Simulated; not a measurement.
# HfTa: one candidate structure

Where does HfTa go from the start given, caesium chloride type (Pm-3m, No. 221)?

Method: DFT PBE, scalar-relativistic, plane waves, PAW.

### Step 1. The structure to begin with

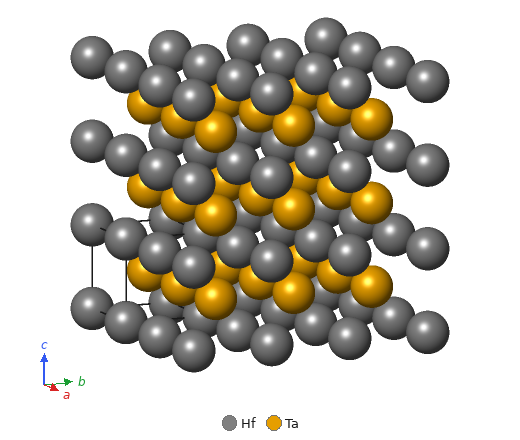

The starting structure, seen slightly off an axis (hafnium grey, tantalum amber). 3×3×3 cells are drawn. Atoms on the faces are drawn again on the opposite ones.

Structure file:

```cif
data_structure
_symmetry_space_group_name_H-M 'P 1'
_symmetry_Int_Tables_number 1
_cell_length_a 3.4318
_cell_length_b 3.4318
_cell_length_c 3.4318
_cell_angle_alpha 90.000
_cell_angle_beta 90.000
_cell_angle_gamma 90.000
_cell_volume 40.42
loop_
_atom_site_label
_atom_site_type_symbol
_atom_site_fract_x
_atom_site_fract_y
_atom_site_fract_z
_atom_site_occupancy
Hf1 Hf 0.00000 0.00000 0.00000 1
Ta1 Ta 0.50000 0.50000 0.50000 1
```

### Step 2. Probe: one point at the start

File input.yaml:

```yaml
crystal:
  lattice:
    - [3.4318220263, 0.0, 0.0]
    - [0.0, 3.4318220263, 0.0]
    - [0.0, 0.0, 3.4318220263]
  atoms:
    - { symbol: Hf, position: [0.0, 0.0, 0.0] }
    - { symbol: Ta, position: [0.5, 0.5, 0.5] }
basis:
  ecutwfc: 420
kpoints:
  mp_grid: { grid: [6, 6, 6] }
hamiltonian:
  xc: pbe
scf:
  occupations: { method: gaussian, width: 0.1 }
  lower_state_search: "off"
output:
  forces: true
  stress: true
  eigenvalues: true
```

Launch:

```sh
$ dft run input.yaml --threads 1 --pin off --max-ram 2560MiB --backend cpu --events-out ev --progress --plain --runs-dir out
```

What it wrote:

```text
Warning: RAYON_NUM_THREADS=1 ignored (pool sized by the plan → 1); use --threads N
Engine: dft, aarch64-unknown-linux-gnu
Pseudopotentials: kind: paw
Pseudopotential: Hf, paw, valence charge 26, recommended cutoff 420 eV (normal), Hf.paw
Pseudopotential: Ta, paw, valence charge 13, recommended cutoff 420 eV (normal), Ta.paw
Functional definition: PBE
  parameter kappa = 0.804
  parameter beta = 0.06672455060314922
  exchange = pbe_x(kappa = kappa, mu = beta*pi^2/3)
  correlation = pbe_c(beta = beta)
Crystal: 2 atoms, lattice volume = 40.418 Å³
Basis set: ecut = 420 eV, 751 PW (Γ), exchange–correlation on 48×48×48 points (8 copies of the dense FFT grid, shifted against one another)
Bands: 24, of which v1, the nominal top of the filled ones, is band 20 counted from 1 (19 counted from 0)
Symmetry: 48 space group operations
Space group: Pm-3m (ITA 221), of the structure as read, at distance tolerance 3.4e-5 Å
k-points: 20 of 216
Non-local potential: Hf, projectors of the file, l = 0: 3, l = 1: 2, l = 2: 2, l = 3: 3
Non-local potential: Ta, projectors of the file, l = 0: 3, l = 1: 2, l = 2: 2, l = 3: 1
PAW form: soft (Blöchl's): semilocal exchange-correlation on the pseudo side does not see the compensation charge
PAW one-centre angular grid: Hf, 590 points (default); XC on 64 Gauss nodes
PAW one-centre angular grid: Ta, 590 points (default); XC on 64 Gauss nodes
Initial density: superposition of atomic densities (neutral atoms: chi_scale 0, normalization atom), corrected by the library's trained network
Initial wavefunctions: pseudopotential atomic-orbital guess
Functional: x = pbe(κ = 0.804, μ = 0.2195149727645171), c = pbe(β = 0.06672455060314922)
SCF iter   1: F=—  HF=-25653.210479 eV  |F-HF|=—  |Δ(HF+E_count)|=         —  Δρ=4.84e-3  dr2=1.81e-2  ethr=1.77e-3  ⟨swp⟩=5.0  Hψ=1994  notcnv=0
preconditioner: auto → Resta (q_TF=auto, 2.712 Å⁻¹)  ε∞=4.5  [insulator: Δε(μ)=0.124 eV  Ē_g=18.525 eV  σ=0.100 eV  W_gap=0.56  n_scr=18 (ndim 8)  ℏωp=34.6 eV  f_vac=0.000  D(μ)=3.69/eV (n_scr^D=32)  ε∞_Penn≈4.5]
SCF iter   2: F=—  HF=-25653.207608 eV  |F-HF|=—  |Δ(HF+E_count)|=   2.87e-3  Δρ=1.45e-3  dr2=5.03e-4  ethr=4.64e-5  ⟨swp⟩=1.6  Hψ=664  notcnv=0
preconditioner: auto → Kerker (q_TF=auto, 2.712 Å⁻¹)  [metal: Δε(μ)=0.070 eV  Ē_g=18.472 eV  σ=0.100 eV  W_gap=0.37  n_scr=18 (ndim 8)  ℏωp=34.6 eV  f_vac=0.000  D(μ)=3.71/eV (n_scr^D=32)]
SCF iter   3: F=—  HF=-25653.207665 eV  |F-HF|=—  |Δ(HF+E_count)|=   5.75e-5  Δρ=9.18e-4  dr2=2.03e-4  ethr=1.29e-6  ⟨swp⟩=2.0  Hψ=695  notcnv=0
SCF iter   4: F=—  HF=-25653.207714 eV  |F-HF|=—  |Δ(HF+E_count)|=   4.86e-5  Δρ=5.48e-4  dr2=8.97e-5  ethr=5.21e-7  ⟨swp⟩=2.0  Hψ=751  notcnv=0
SCF iter   5: F=—  HF=-25653.207785 eV  |F-HF|=—  |Δ(HF+E_count)|=   7.13e-5  Δρ=1.85e-4  dr2=1.11e-5  ethr=2.30e-7  ⟨swp⟩=1.3  Hψ=489  notcnv=0
SCF iter   6: F=—  HF=-25653.207784 eV  |F-HF|=—  |Δ(HF+E_count)|=   8.96e-7  Δρ=3.80e-5  dr2=4.74e-7  ethr=2.84e-8  ⟨swp⟩=2.7  Hψ=792  notcnv=0
SCF iter   7: F=-25653.207784 eV  HF=-25653.207784 eV  |F-HF|=7.07e-9  |Δ(HF+E_count)|=   2.96e-7  Δρ=5.54e-6  dr2=1.47e-8  ethr=2.56e-10  ⟨swp⟩=5.9  Hψ=1883  notcnv=0
SCF 1 converged in 7 iterations: F = -25653.207784 eV  dr2 = 1.47e-8
SCF converged after 7 iterations
Free energy (F): -25653.207784 eV
Harris-Foulkes:  -25653.207784 eV  (|F-HF|=7.07e-9)
Internal energy: -25653.189212 eV  (E = F + TS)
E sigma→0 (E₀):  -25653.198498 eV
Entropy (-TS):   -0.018571 eV (-9.286 meV/atom)
Fermi energy:    19.133919 eV
--- Per-component energies (eV) ---
  E_band       = -66.600871
  E_kinetic    = 790.197358
  E_local      = -5941.528746  (includes V_loc(G=0)·N_el)
  E_nonlocal   = -1229.661687
  E_hartree    = 2737.893238
  E_xc         = -518.355235
  E_vxc        = -469.998836  (∫ρ·V_xc dr)
  E_paw        = -15324.520641  (= ΣΔE_a)
  E_vpaw       = 1308.598466  (= ΣTr[D̂ρ^β])
  E_aug_tail   = 0.000119  (compensation charges beyond the density's cutoff)
  E_ewald      = -6167.213619
  E_smearing   = -0.018571  (= −TS)
  E_closure    = -0.000000  (closes the sum)
  Σ components = -25653.207784   (vs F -25653.207784, Δ=0.00e0)
--- Forces (eV/Å), atoms counted from 1 ---
  atom   1  Hf    -0.00000000     0.00000000     0.00000000
  atom   2  Ta     0.00000000     0.00000000    -0.00000000
  max |Σ_I F_I| component: 6.97e-30 eV/Å
--- Stress (GPa, compression-positive) ---
       -0.273925       0.000000       0.000000
        0.000000      -0.273925       0.000000
        0.000000       0.000000      -0.273925
  P = ⅓ Tr σ = -0.2739 GPa (-2.739 kbar)
--- Band table (eV; the first three rows and the last of 20) ---
  k-point 0: bands = ["-48.2927", "-41.9909", "-14.7690", "-14.7690", "-14.7690", "-10.5859", "-10.5859", "-10.5859", "8.0342", "8.0342", "8.0342", "8.0437", "8.0453", "8.0453", "8.0453", "11.6918", "15.9682", "15.9682", "20.1508", "20.1508", "20.1508", "23.2628", "23.2628", "25.9596"]
  k-point 1: bands = ["-48.2915", "-41.9895", "-14.7986", "-14.7611", "-14.7611", "-10.6495", "-10.5905", "-10.5905", "8.0306", "8.0358", "8.0358", "8.0385", "8.0413", "8.0465", "8.0465", "12.2426", "16.2738", "16.3270", "20.0643", "20.0643", "20.4067", "22.3707", "23.5524", "23.7927"]
  k-point 2: bands = ["-48.2890", "-41.9866", "-14.8570", "-14.7451", "-14.7451", "-10.7745", "-10.5998", "-10.5998", "8.0236", "8.0259", "8.0362", "8.0362", "8.0365", "8.0518", "8.0518", "13.7247", "16.6935", "17.1617", "20.0200", "20.0200", "20.5524", "21.1163", "21.9408", "21.9408"]
  k-point 19: bands = ["-48.2792", "-41.9707", "-14.8609", "-14.8609", "-14.8609", "-10.7913", "-10.7913", "-10.7913", "8.0264", "8.0339", "8.0339", "8.0339", "8.0511", "8.0511", "8.0511", "18.0208", "18.0208", "18.0208", "18.3447", "18.3447", "18.3447", "23.3769", "23.3769", "24.8137"]
```

It took 1.4 s on 1 thread of Arm Neoverse V1, shared host; peak memory 0.3 GiB.

Read-out: pressure -0.3 GPa, largest force 0.00 eV/Å, gap on this mesh none (metal). By this gap the next run takes a mesh of 16×16×16.

### Step 3. Relaxing cell and atoms

input.yaml, as its differences from that of step 2:

```diff
@@ -11,3 +11,3 @@
 kpoints:
-  mp_grid: { grid: [6, 6, 6] }
+  mp_grid: { grid: [16, 16, 16] }
 hamiltonian:
@@ -16,3 +16,2 @@
   occupations: { method: gaussian, width: 0.1 }
-  lower_state_search: "off"
 output:
@@ -21 +20,10 @@
   eigenvalues: true
+  write_density: true
+  write_potential: true
+  elf: true
+  volumetric_format: npy
+relax:
+  adjacent_minimum: "off"
+  f_tol: 0.01
+  max_steps: 80
+  cell: { stress_tol: 0.05 }
```

Launch:

```sh
$ dft run input.yaml --threads 1 --pin off --max-ram 2560MiB --backend cpu --events-out ev --progress --plain --runs-dir out
```

What it wrote:

```text
Warning: RAYON_NUM_THREADS=1 ignored (pool sized by the plan → 1); use --threads N
[... 9 set-up lines as earlier in the session ...]
Crystal: 2 atoms, lattice volume = 40.418 Å³
Basis set: ecut = 420 eV, 751 PW (Γ), exchange–correlation on 48×48×48 points (8 copies of the dense FFT grid, shifted against one another)
Bands: 24, of which v1, the nominal top of the filled ones, is band 20 counted from 1 (19 counted from 0)
[... 2 set-up lines as earlier in the session ...]
k-points: 165 of 4096
[... 8 set-up lines as earlier in the session ...]
SCF iter   1: F=—  HF=-25653.225139 eV  |F-HF|=—  |Δ(HF+E_count)|=         —  Δρ=4.17e-3  dr2=1.48e-2  ethr=1.77e-3  ⟨swp⟩=5.1  Hψ=16047  notcnv=0
preconditioner: auto → Kerker (q_TF=auto, 2.712 Å⁻¹)  [metal: Δε(μ)=0.003 eV  Ē_g=18.495 eV  σ=0.100 eV  W_gap=0.02  n_scr=18 (ndim 8)  ℏωp=34.6 eV  f_vac=0.000  D(μ)=4.36/eV (n_scr^D=56)]
SCF iter   2: F=—  HF=-25653.223211 eV  |F-HF|=—  |Δ(HF+E_count)|=   1.93e-3  Δρ=1.45e-3  dr2=1.14e-3  ethr=3.80e-5  ⟨swp⟩=1.4  Hψ=5516  notcnv=0
SCF iter   3: F=—  HF=-25653.223168 eV  |F-HF|=—  |Δ(HF+E_count)|=   4.24e-5  Δρ=4.43e-4  dr2=5.24e-5  ethr=2.91e-6  ⟨swp⟩=2.0  Hψ=5754  notcnv=0
SCF iter   4: F=—  HF=-25653.223158 eV  |F-HF|=—  |Δ(HF+E_count)|=   1.04e-5  Δρ=2.91e-4  dr2=1.07e-5  ethr=1.34e-7  ⟨swp⟩=2.0  Hψ=6960  notcnv=0
SCF iter   5: F=—  HF=-25653.223258 eV  |F-HF|=—  |Δ(HF+E_count)|=   1.00e-4  Δρ=5.42e-5  dr2=1.15e-6  ethr=2.75e-8  ⟨swp⟩=2.0  Hψ=6953  notcnv=0
SCF iter   6: F=—  HF=-25653.223258 eV  |F-HF|=—  |Δ(HF+E_count)|=   3.11e-7  Δρ=1.38e-5  dr2=7.43e-8  ethr=2.56e-10  ⟨swp⟩=7.2  Hψ=27640  notcnv=0
SCF iter   7: F=-25653.223258 eV  HF=-25653.223258 eV  |F-HF|=3.54e-9  |Δ(HF+E_count)|=   9.92e-9  Δρ=3.87e-6  dr2=5.61e-9  ethr=1.90e-10  ⟨swp⟩=7.1  Hψ=23220  notcnv=0
SCF 1 converged in 7 iterations: F = -25653.223258 eV  dr2 = 5.61e-9
relax step   1: F+E_penalty+E_count = -25653.22325796 eV  Δ(F+E_penalty+E_count) = +0.000e0 eV  max|allowed force component| = 9.861e-31 eV/Å  Δτ_max = 0.0000 Å  P = -0.900 GPa  Ω = 40.418 Å³  (7 SCF iters, dr2 threshold 1.00e-7 eV, accepted)
Crystal: 2 atoms, lattice volume = 39.629 Å³
Initial density: handed on by an earlier stage of this run
Initial wavefunctions: those handed on with the density
iter 1 solved again at ethr=3.79e-7 eV; its pass at ethr=3.10e-3 eV (dr2=1.48e-4 eV) is discarded
SCF iter   1: F=—  HF=-25653.221140 eV  |F-HF|=—  |Δ(HF+E_count)|=         —  Δρ=6.32e-4  dr2=1.48e-4  ethr=3.79e-7  ⟨swp⟩=2.1  Hψ=22979  notcnv=0
preconditioner: auto → Kerker (q_TF=auto, 2.721 Å⁻¹)  [metal: Δε(μ)=0.006 eV  Ē_g=18.461 eV  σ=0.100 eV  W_gap=0.03  n_scr=18 (ndim 8)  ℏωp=34.9 eV  f_vac=0.000  D(μ)=4.37/eV (n_scr^D=56)]
SCF iter   2: F=—  HF=-25653.221185 eV  |F-HF|=—  |Δ(HF+E_count)|=   4.55e-5  Δρ=3.34e-4  dr2=4.78e-5  ethr=3.79e-7  ⟨swp⟩=2.5  Hψ=6675  notcnv=0
SCF iter   3: F=—  HF=-25653.221182 eV  |F-HF|=—  |Δ(HF+E_count)|=   2.97e-6  Δρ=9.66e-5  dr2=2.95e-6  ethr=1.22e-7  ⟨swp⟩=2.0  Hψ=6987  notcnv=0
SCF iter   4: F=—  HF=-25653.221178 eV  |F-HF|=—  |Δ(HF+E_count)|=   3.77e-6  Δρ=5.29e-5  dr2=1.14e-6  ethr=7.56e-9  ⟨swp⟩=2.0  Hψ=6999  notcnv=0
SCF iter   5: F=-25653.221178 eV  HF=-25653.221178 eV  |F-HF|=1.66e-8  |Δ(HF+E_count)|=   4.38e-7  Δρ=1.09e-5  dr2=4.67e-8  ethr=5.13e-10  ⟨swp⟩=6.0  Hψ=26795  notcnv=0
SCF 2 converged in 5 iterations: F = -25653.221178 eV  dr2 = 4.67e-8
relax step   2: F+E_penalty+E_count = -25653.22117790 eV  Δ(F+E_penalty+E_count) = +2.080e-3 eV  max|allowed force component| = 1.578e-30 eV/Å  Δτ_max = 0.0000 Å  P = +1.877 GPa  Ω = 39.629 Å³  energy of the carried Pulay correction = +2.315e-4 eV  (5 SCF iters, dr2 threshold 2.00e-7 eV, rejected (line search))
Crystal: 2 atoms, lattice volume = 40.159 Å³
iter 1 solved again at ethr=2.85e-7 eV; its pass at ethr=3.10e-3 eV (dr2=1.11e-4 eV) is discarded
SCF iter   1: F=—  HF=-25653.224013 eV  |F-HF|=—  |Δ(HF+E_count)|=         —  Δρ=4.30e-4  dr2=6.81e-5  ethr=2.85e-7  ⟨swp⟩=2.9  Hψ=21882  notcnv=0
preconditioner: auto → Kerker (q_TF=auto, 2.715 Å⁻¹)  [metal: Δε(μ)=0.009 eV  Ē_g=18.452 eV  σ=0.100 eV  W_gap=0.05  n_scr=18 (ndim 8)  ℏωp=34.7 eV  f_vac=0.000  D(μ)=4.38/eV (n_scr^D=56)]
SCF iter   2: F=—  HF=-25653.224078 eV  |F-HF|=—  |Δ(HF+E_count)|=   6.48e-5  Δρ=2.25e-4  dr2=2.22e-5  ethr=1.75e-7  ⟨swp⟩=2.5  Hψ=6679  notcnv=0
SCF iter   3: F=—  HF=-25653.224076 eV  |F-HF|=—  |Δ(HF+E_count)|=   1.71e-6  Δρ=6.87e-5  dr2=1.49e-6  ethr=5.69e-8  ⟨swp⟩=2.0  Hψ=6985  notcnv=0
SCF iter   4: F=—  HF=-25653.224076 eV  |F-HF|=—  |Δ(HF+E_count)|=   6.05e-8  Δρ=3.71e-5  dr2=5.62e-7  ethr=3.82e-9  ⟨swp⟩=2.0  Hψ=7006  notcnv=0
SCF iter   5: F=—  HF=-25653.224076 eV  |F-HF|=—  |Δ(HF+E_count)|=   2.15e-7  Δρ=7.90e-6  dr2=2.56e-8  ethr=1.44e-9  ⟨swp⟩=2.0  Hψ=7014  notcnv=0
SCF iter   6: F=—  HF=-25653.224076 eV  |F-HF|=—  |Δ(HF+E_count)|=   1.72e-8  Δρ=2.98e-6  dr2=2.12e-9  ethr=6.56e-11  ⟨swp⟩=2.0  Hψ=7021  notcnv=0
SCF iter   7: F=—  HF=-25653.224076 eV  |F-HF|=—  |Δ(HF+E_count)|=   1.86e-9  Δρ=4.72e-7  dr2=7.60e-11  ethr=5.45e-12  ⟨swp⟩=2.0  Hψ=6892  notcnv=0
SCF iter   8: F=-25653.224076 eV  HF=-25653.224076 eV  |F-HF|=7.28e-12  |Δ(HF+E_count)|=  2.91e-11  Δρ=1.06e-7  dr2=2.99e-12  ethr=1.00e-12  ⟨swp⟩=5.2  Hψ=17592  notcnv=0
SCF 3 converged in 8 iterations: F = -25653.224076 eV  dr2 = 2.99e-12
relax step   3: F+E_penalty+E_count = -25653.22407611 eV  Δ(F+E_penalty+E_count) = -8.181e-4 eV  max|allowed force component| = 5.259e-31 eV/Å  Δτ_max = 0.0000 Å  P = -0.014 GPa  Ω = 40.159 Å³  energy of the carried Pulay correction = +7.553e-5 eV  (8 SCF iters, accepted)
Initial wavefunctions: pseudopotential atomic-orbital guess (no wavefunctions were taken with the density)
iter 1 solved again at ethr=9.67e-9 eV; its pass at ethr=3.10e-3 eV (dr2=3.77e-6 eV) is discarded
SCF iter   1: F=—  HF=-25653.223934 eV  |F-HF|=—  |Δ(HF+E_count)|=         —  Δρ=9.11e-6  dr2=4.24e-9  ethr=9.67e-9  ⟨swp⟩=3.8  Hψ=26824  notcnv=0
preconditioner: auto → Kerker (q_TF=auto, 2.715 Å⁻¹)  [metal: Δε(μ)=0.008 eV  Ē_g=18.450 eV  σ=0.100 eV  W_gap=0.04  n_scr=18 (ndim 8)  ℏωp=34.7 eV  f_vac=0.000  D(μ)=4.38/eV (n_scr^D=56)]
SCF iter   2: F=—  HF=-25653.224006 eV  |F-HF|=—  |Δ(HF+E_count)|=   7.25e-5  Δρ=5.57e-6  dr2=4.47e-9  ethr=1.09e-11  ⟨swp⟩=2.7  Hψ=7890  notcnv=0
SCF iter   3: F=—  HF=-25653.224006 eV  |F-HF|=—  |Δ(HF+E_count)|=  3.75e-10  Δρ=3.26e-6  dr2=9.25e-10  ethr=1.09e-11  ⟨swp⟩=2.0  Hψ=6210  notcnv=0
SCF iter   4: F=—  HF=-25653.224006 eV  |F-HF|=—  |Δ(HF+E_count)|=  4.58e-10  Δρ=6.10e-7  dr2=5.54e-11  ethr=2.37e-12  ⟨swp⟩=3.0  Hψ=7246  notcnv=0
SCF iter   5: F=-25653.224006 eV  HF=-25653.224006 eV  |F-HF|=1.46e-11  |Δ(HF+E_count)|=  1.82e-11  Δρ=1.08e-7  dr2=1.45e-12  ethr=1.00e-12  ⟨swp⟩=5.2  Hψ=17481  notcnv=0
SCF 4 converged in 5 iterations: F = -25653.224006 eV  dr2 = 1.45e-12
relax step   4: F+E_penalty+E_count = -25653.22400607 eV  Δ(F+E_penalty+E_count) = +7.004e-5 eV  max|allowed force component| = 3.090e-30 eV/Å  Δτ_max = 0.0000 Å  P = -0.015 GPa  Ω = 40.159 Å³  stress off target by 1.49e-2 GPa  SCF on the basis re-selected at this cell (its energy is not comparable with the rows above)  (5 SCF iters)
basis re-selected at this cell: Δ(F+E_penalty+E_count) = +7.004e-5 eV, ΔP = -0.001 GPa vs the last step (what re-selecting the basis moved, of the pressure what is left beyond the Pulay correction that the steps carried, after the strain that the cell walked since its last selection, with what the two solves' SCF thresholds leave and, on support functions, any second-order correction that the steps lacked; it is no measure of the basis error at this ecutwfc). This SCF's stress stands 1.49e-2 GPa from its target on what of the cell is left free (relax.cell.stress_tol is 5.00e-2 GPa) and its largest allowed force component is 3.09e-30 eV/Å (relax.f_tol is 1.00e-2 eV/Å): within both
SCF converged after 5 iterations
Free energy (F): -25653.224006 eV
Harris-Foulkes:  -25653.224006 eV  (|F-HF|=1.46e-11)
Internal energy: -25653.202081 eV  (E = F + TS)
E sigma→0 (E₀):  -25653.213044 eV
Entropy (-TS):   -0.021925 eV (-10.962 meV/atom)
Fermi energy:    19.204383 eV
--- Per-component energies (eV) ---
  E_band       = -60.223913
  E_kinetic    = 790.832416
  E_local      = -5922.144968  (includes V_loc(G=0)·N_el)
  E_nonlocal   = -1229.469744
  E_hartree    = 2731.233011
  E_xc         = -518.558155
  E_vxc        = -470.276716  (∫ρ·V_xc dr)
  E_paw        = -15324.636821  (= ΣΔE_a)
  E_vpaw       = 1308.368926  (= ΣTr[D̂ρ^β])
  E_aug_tail   = 0.000156  (compensation charges beyond the density's cutoff)
  E_ewald      = -6180.457975
  E_smearing   = -0.021925  (= −TS)
  E_closure    = 0.000000  (closes the sum)
  Σ components = -25653.224006   (vs F -25653.224006, Δ=0.00e0)
--- Forces (eV/Å), atoms counted from 1 ---
  atom   1  Hf     0.00000000    -0.00000000    -0.00000000
  atom   2  Ta     0.00000000     0.00000000     0.00000000
  max |Σ_I F_I| component: 3.29e-30 eV/Å
--- Stress (GPa, compression-positive) ---
       -0.014902      -0.000000       0.000000
       -0.000000      -0.014902      -0.000000
        0.000000      -0.000000      -0.014902
  P = ⅓ Tr σ = -0.0149 GPa (-0.149 kbar)
--- Band table (eV; the first three rows and the last of 165) ---
  k-point 0: bands = ["-48.1110", "-41.8163", "-14.5933", "-14.5933", "-14.5933", "-10.4133", "-10.4133", "-10.4133", "8.2066", "8.2066", "8.2066", "8.2173", "8.2173", "8.2173", "8.2173", "11.8081", "16.0778", "16.0778", "20.3029", "20.3029", "20.3029", "23.4332", "23.4332", "26.1610"]
  k-point 1: bands = ["-48.1108", "-41.8160", "-14.5979", "-14.5920", "-14.5920", "-10.4233", "-10.4140", "-10.4140", "8.2060", "8.2069", "8.2069", "8.2163", "8.2169", "8.2174", "8.2174", "11.8879", "16.1214", "16.1355", "20.2875", "20.2875", "20.3397", "23.2912", "23.4789", "25.4791"]
  k-point 2: bands = ["-48.1102", "-41.8154", "-14.6111", "-14.5885", "-14.5885", "-10.4518", "-10.4161", "-10.4161", "8.2044", "8.2077", "8.2077", "8.2132", "8.2159", "8.2179", "8.2179", "12.1239", "16.2515", "16.2962", "20.2478", "20.2478", "20.4490", "22.8971", "23.6085", "24.5533"]
  k-point 164: bands = ["-48.0969", "-41.7953", "-14.6873", "-14.6873", "-14.6873", "-10.6247", "-10.6247", "-10.6247", "8.1997", "8.2057", "8.2057", "8.2057", "8.2239", "8.2239", "8.2239", "18.1645", "18.1645", "18.1645", "18.4832", "18.4832", "18.4832", "23.5622", "23.5622", "25.0189"]
--- Relaxed structure (3 steps of the walk, 2 accepted, 1 SCFs on fresh bases) ---
  F+E_penalty+E_count = -25653.22400607 eV   max|allowed force component| = 3.090e-30 eV/Å   (the final SCF, on the basis selected at the relaxed cell)
  cell:  # Å, volume = 40.1587 Å³
    - [3.42446783430462, 0.0, 3.209883240645393e-35]
    - [3.209883240645393e-35, 3.42446783430462, 3.209883240645393e-35]
    - [9.62964972193618e-35, 3.209883240645393e-35, 3.42446783430462]
  atoms:
    - { symbol: Hf, position: [-3.3894158639870015e-48, 1.6614783646995105e-49, -1.993774037639413e-49] }
    - { symbol: Ta, position: [0.5, 0.5, 0.5] }
```

It took 41 s on 1 thread of Arm Neoverse V1, shared host; peak memory 0.43 GiB.

The steps of the relaxation:

```
step  energy from step 1 (eV/cell)  largest force component (eV/Å)  pressure (GPa)  volume (Å³)
   1                        0.0000                          0.0000           -0.90        40.42
   2                        0.0021                          0.0000            1.88        39.63
   3                       -0.0008                          0.0000           -0.01        40.16
   4                       -0.0007                          0.0000           -0.01        40.16
```

Step 1 is the start. Step 4 repeats the geometry before it on a plane-wave basis chosen anew for that cell, so its energy need not be comparable with the rows above. Step 2 was tried and not accepted.

|  | before | after | change |
| --- | --- | --- | --- |
| a (Å) | 3.432 | 3.424 | -0.2 % |
| b (Å) | 3.432 | 3.424 | -0.2 % |
| c (Å) | 3.432 | 3.424 | -0.2 % |
| volume (Å³/atom) | 20.21 | 20.08 | -0.6 % |
| shortest distance (Å) | 2.972 | 2.966 | -0.2 % |
| space group (0.01 Å) | Pm-3m | Pm-3m | same |

Forces and stress were held to the start's 48 operations: a distortion of lower symmetry was not tested.

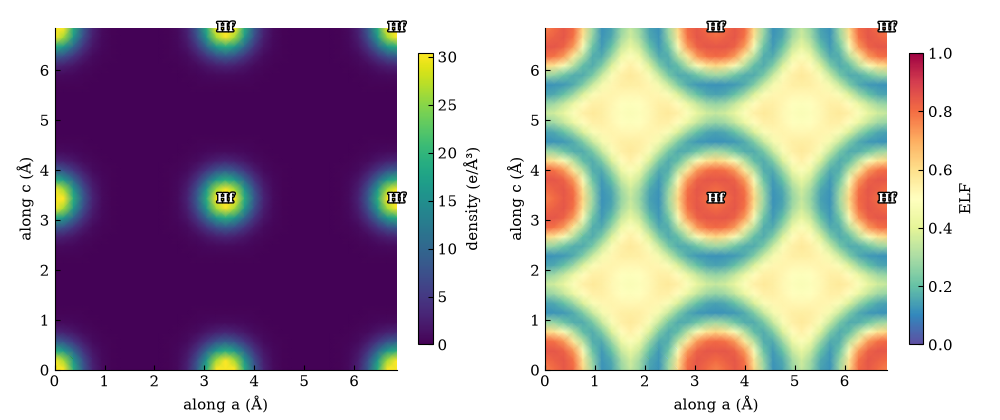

Density (left) and ELF (right) in a lattice plane of the grid's cell (edges 3.42 and 3.42 Å, at 0.000 of the third edge), which holds Hf. Only atoms in the plane are labelled; the density scale stops at 30.39 e/Å³. Both are smooth fields of the valence electrons: close to the nuclei they are not physical.

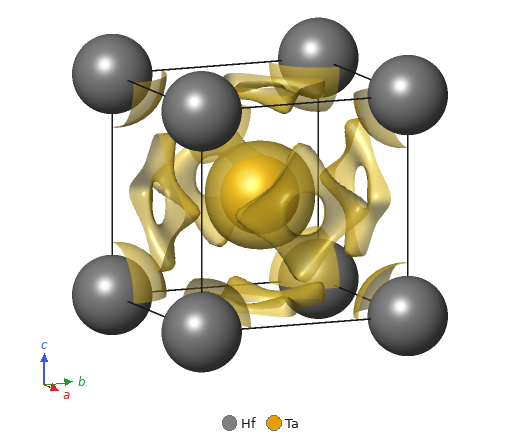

Surface of ELF = 0.51, drawn in one cell.

The highest ELF values outside the cores: 0.57 between the atoms, 1.9 Å from Ta.

(Continued in part 2 of 2.)
